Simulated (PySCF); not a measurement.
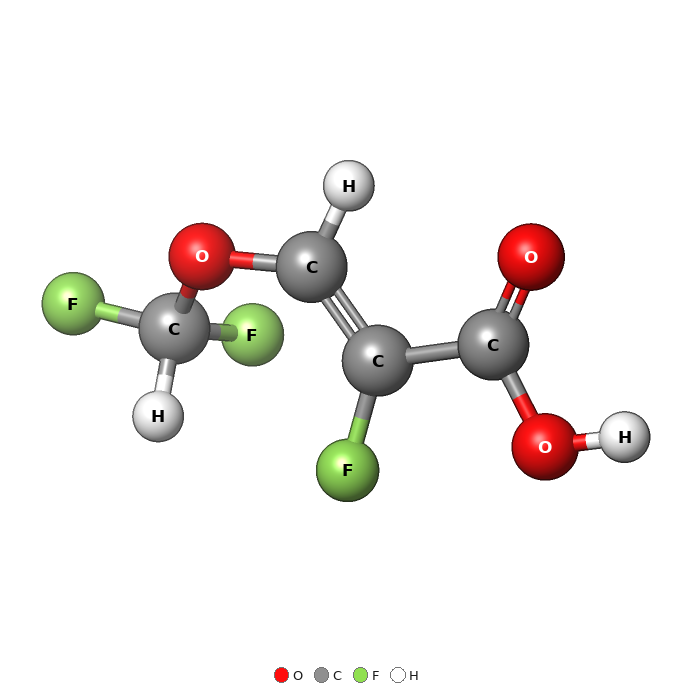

Geometry: a frame of a GFN2-xTB molecular-dynamics simulation, not a minimum. Method: PBE0/pcSseg-1, gas phase (PySCF 2.14.0).

Estimate the HOMO energy (Kohn–Sham orbital).

−8.14 eV.

What is the LUMO energy (Kohn–Sham orbital)?

−1.65 eV.

What is the dipole moment?

1.95 D.

Timing: the PBE0/pcSseg-1 NMR shielding run behind this (13 atoms in its input) needed 66 s of wall time on one thread (processor not recorded).
